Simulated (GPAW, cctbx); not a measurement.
# FeNi₃: does the functional change the density? PBE, LDA and r²SCAN

FeNi₃ (space group Pm3̄m, No. 221); a = 3.554 Å. The same cell was run with PBE, LDA and r²SCAN in GPAW, and the bars show how far three structure factors of the conventional cell lie from those by PBE. The geometry is the one relaxed with PBE. The run is spin-polarised and started ferromagnetic. Core electrons are frozen as in free atoms, for r²SCAN as in those by PBE.

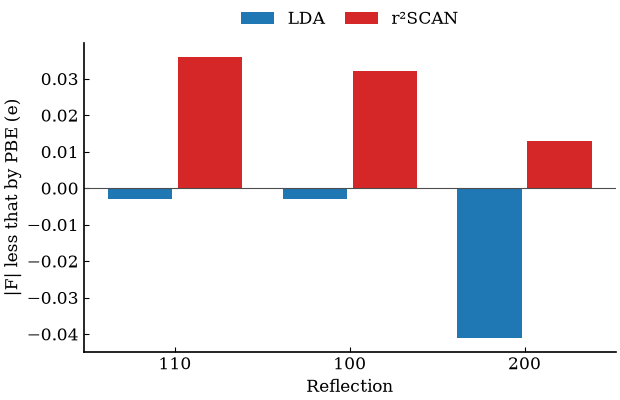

```
functional  F(110) (e)  F(100) (e)  F(200) (e)
       PBE       2.189       2.214      74.794
       LDA       2.186       2.211      74.753
    r²SCAN       2.225       2.246      74.807
```

The largest difference is −0.041 e, by LDA on 200. For comparison, bonding itself changes |F| of 200 by −0.060 e with PBE, so the functional matters on that scale.

Values given without a source come from calculations.

What the underlying runs cost (FeNi3), on shared hosts:

| program | run | level | atoms | k-mesh | cutoff | hardware | runs | wall time |
| --- | --- | --- | --- | --- | --- | --- | --- | --- |
| GPAW | SCF and density | PBE, spin-polarised | 4 | 7×7×7 | 450 eV | 4 MPI ranks of Arm Neoverse N1 | 1 | 30 s |
| cctbx | structure factors | – | – | – | – | 1 thread of Arm Neoverse N1 | 3 | 0.4 to 0.41 s each |
| GPAW | SCF and density | LDA, spin-polarised | 4 | 7×7×7 | 450 eV | 4 MPI ranks of Arm Neoverse N1 | 1 | 28 s |
| GPAW | SCF and density | r2SCAN, spin-polarised | 4 | 7×7×7 | 450 eV | 4 MPI ranks of Arm Neoverse N1 | 1 | 74 s |

Each time is that of one step. Some steps read the files of earlier runs, which need not all be listed here.
